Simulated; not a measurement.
# Work function of Be(0001)

A slab of Be(0001) between vacuum on both sides (PBE, 18 × 18 k-points in the plane). The curve is the electrostatic potential energy of an electron, averaged over planes parallel to the surface; zero is the Fermi level.

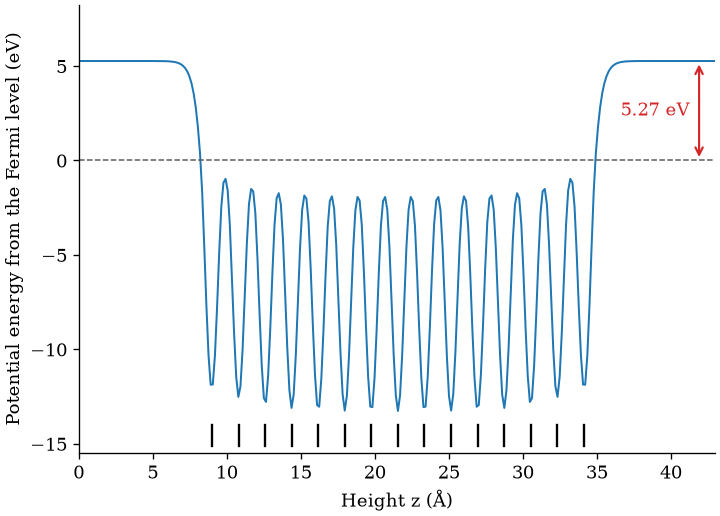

Away from the slab the potential is flat, and its height above the Fermi level is the work function: 5.27 eV on both faces. The ticks at the foot mark the 15 atomic layers, 25.2 Å from the first to the last. Near the atoms the curve depends on how their cores are smoothed; only its flat parts count here.

Unless a measurement is named, the values are calculated.

The run (SCF, bands and DOS, PBE, Be, 15 atoms, k-mesh 18×18×1, cutoff 420 eV) took 38 s on 2 threads of Intel Xeon 6975P-C (Granite Rapids), shared host.
